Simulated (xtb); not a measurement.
# GFN-FF run of C3H2N (SMILES [H]/N=[C]/C#C)

What is the energy change on altering one bond length of C3H2N at GFN-FF? 

The results are computed with xtb 6.7.1.

10 further runs of the same task are left out: 10 set aside as unsound or not needed.

**1. Starting point**

C3H2N: 6 atoms, total charge 0, spin state doublet. SMILES: `[H]/N=[C]/C#C`. The coordinates come from a GFN2-xTB relaxation.

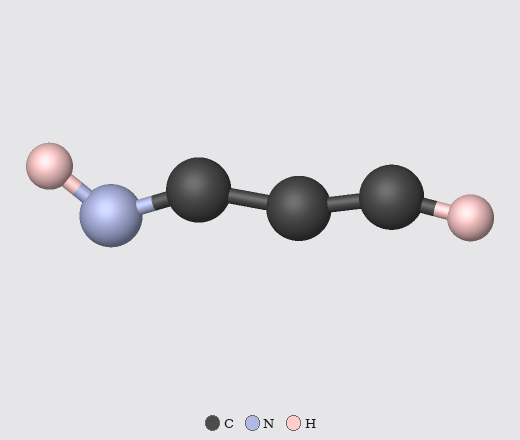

The structure, seen from a chosen angle (carbon dark grey, nitrogen light blue, hydrogen pink).

**2. Energy and gradient at GFN-FF**

geom.xyz

```xyz
6
start
C      1.528910     0.134890    -0.963860
C      0.565090     0.019690    -0.201230
C     -0.667520    -0.028160     0.262280
N     -1.483520    -0.174770     1.162930
H      2.538190     0.156530    -1.256720
H     -2.481150    -0.108170     0.996590
```

On the command line:

```console
$ xtb geom.xyz --gff --grad --uhf 1 | tee geom.out
```

What it wrote, cut to the lines that bear on the results:

```text
* xtb version 6.7.1
[...]
         ::                     SUMMARY                     ::
         :::::::::::::::::::::::::::::::::::::::::::::::::::::
         :: total energy              -1.407450029285 Eh    ::
         :: gradient norm              0.136601282622 Eh/a0 ::
         ::.................................................::
         :: bond energy               -1.477810023744 Eh    ::
         :: angle energy               0.014959432101 Eh    ::
         :: torsion energy             0.000000004606 Eh    ::
         :: repulsion energy           0.079351048605 Eh    ::
         :: electrostat energy        -0.023353894145 Eh    ::
         :: dispersion energy         -0.001800072754 Eh    ::
         :: HB energy                  0.000000000000 Eh    ::
         :: XB energy                  0.000000000000 Eh    ::
         :: bonded atm energy          0.001203476046 Eh    ::
         :: external energy            0.000000000000 Eh    ::
         :: add. restraining           0.000000000000 Eh    ::
         :: total charge               0.000000000000 e     ::
[...]
molecular dipole:
                 x           y           z       tot (Debye)
 q only:        0.155       0.092      -0.503       1.357
           -------------------------------------------------
          | TOTAL ENERGY               -1.407450029285 Eh   |
          | GRADIENT NORM               0.136601282622 Eh/α |
           -------------------------------------------------
########################################################################
[WARNING] Runtime exception occurred
-1- gfnff_setup: Could not read topology file.
########################################################################
[...]
```

Standard error:

```text
normal termination of xtb
```

It took 0.022 s on 1 thread of AMD EPYC 9R45 (Zen 5), shared host.

**3. The distorted shape**

start.xyz

```xyz
6

C      1.818085     0.169453    -1.192672
C      0.565090     0.019690    -0.201230
C     -0.667520    -0.028160     0.262280
N     -1.483520    -0.174770     1.162930
H      2.827365     0.191093    -1.485532
H     -2.481150    -0.108170     0.996590
```

On the command line:

```console
$ xtb --uhf 1 --grad --gff -- start.xyz | tee start.out
```

What it wrote, cut to the lines that bear on the results:

```text
* xtb version 6.7.1
[...]
         ::                     SUMMARY                     ::
         :::::::::::::::::::::::::::::::::::::::::::::::::::::
         :: total energy              -1.244988741279 Eh    ::
         :: gradient norm              0.500872517932 Eh/a0 ::
         ::.................................................::
         :: bond energy               -1.286585878731 Eh    ::
         :: angle energy               0.013154321576 Eh    ::
         :: torsion energy             0.000000004606 Eh    ::
         :: repulsion energy           0.052992214651 Eh    ::
         :: electrostat energy        -0.023339145388 Eh    ::
         :: dispersion energy         -0.001721581552 Eh    ::
         :: HB energy                 -0.000000000000 Eh    ::
         :: XB energy                  0.000000000000 Eh    ::
         :: bonded atm energy          0.000511323559 Eh    ::
         :: external energy            0.000000000000 Eh    ::
         :: add. restraining           0.000000000000 Eh    ::
         :: total charge               0.000000000000 e     ::
[...]
molecular dipole:
                 x           y           z       tot (Debye)
 q only:        0.175       0.095      -0.520       1.416
           -------------------------------------------------
          | TOTAL ENERGY               -1.244988741279 Eh   |
          | GRADIENT NORM               0.500872517932 Eh/α |
           -------------------------------------------------
########################################################################
[WARNING] Runtime exception occurred
-1- gfnff_setup: Could not read topology file.
########################################################################
[...]
```

Standard error:

```text
normal termination of xtb
```

Wall time 0.026 s (1 thread of AMD EPYC 9R45 (Zen 5), shared host).

**4. Outcome**

At GFN-FF:

| quantity | value |
| --- | --- |
| first shape: steric energy (arbitrary zero) | -1.40745 Eh |
| first shape: dipole moment (from atomic charges) | 1.36 D |
| first shape: dispersion energy | -4.73 kJ/mol |
| first shape: largest force on an atom | 4.694 eV/Å |
| distorted shape: steric energy (arbitrary zero) | -1.24499 Eh |
| distorted shape: dipole moment (from atomic charges) | 1.42 D |
| distorted shape: dispersion energy | -4.52 kJ/mol |
| distorted shape: largest force on an atom | 18.713 eV/Å |
| energy change with the C1–C2 bond stretched from 1.234 to 1.605 Å | 4.421 eV |

What this shows: With the C1–C2 bond stretched from 1.234 to 1.605 Å the energy rises by 4.42 eV (102 kcal/mol). The first shape isn't relaxed at this level, so the change isn't measured from a minimum. The largest force (first shape) is 4.69 eV/Å: the shape isn't a stationary point for this species at this level.
